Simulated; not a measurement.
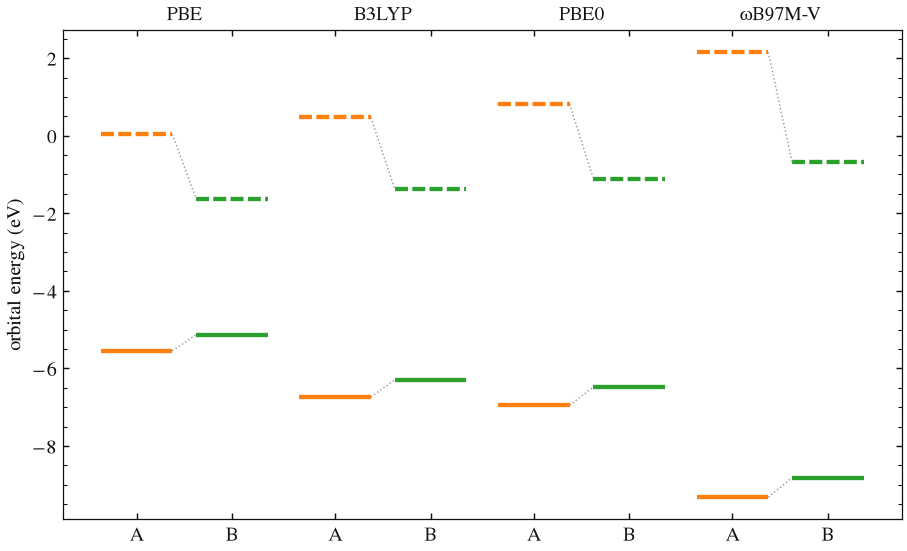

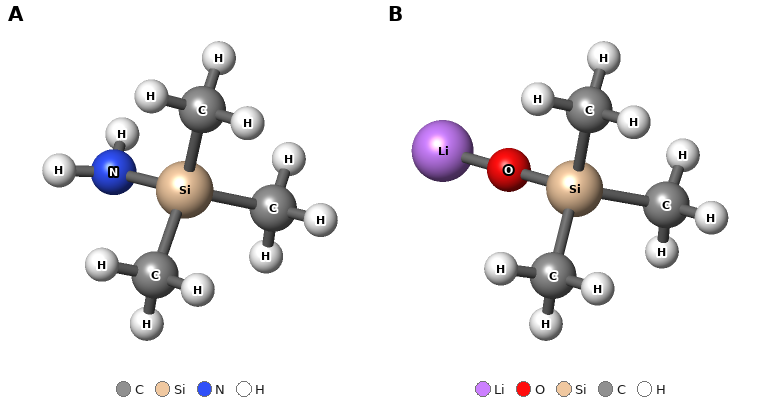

One change: A, C₃H₁₁NSi (SMILES C[Si](C)(C)N), becomes B, C₃H₉LiOSi (SMILES [Li][O][Si](C)(C)C). NH₂ on Si is replaced by LiO (bound through O). HOMO (solid) and LUMO (dashed) computed in def2-TZVPP at PBE0-D4/def2-TZVP geometries, both minima by their frequencies, gas phase. Empty levels above zero depend strongly on the basis.

What does the change do to HOMO and LUMO?

PBE: the HOMO rises by 0.41 eV, the LUMO falls by 1.67 eV, and the separation goes from 5.58 to 3.50 eV. B3LYP: the HOMO rises by 0.44 eV, the LUMO falls by 1.86 eV, and the separation goes from 7.20 to 4.91 eV. PBE0: the HOMO rises by 0.47 eV, the LUMO falls by 1.92 eV, and the separation goes from 7.76 to 5.37 eV. ωB97M-V: the HOMO rises by 0.51 eV, the LUMO falls by 2.83 eV, and the separation goes from 11.47 to 8.14 eV.

Do the functionals agree on the effect?

They agree on the direction for both levels; the HOMO shift lies between 0.41 and 0.51 eV and the LUMO shift between −2.83 and −1.67 eV, while the separations themselves differ by up to 5.9 eV between functionals.
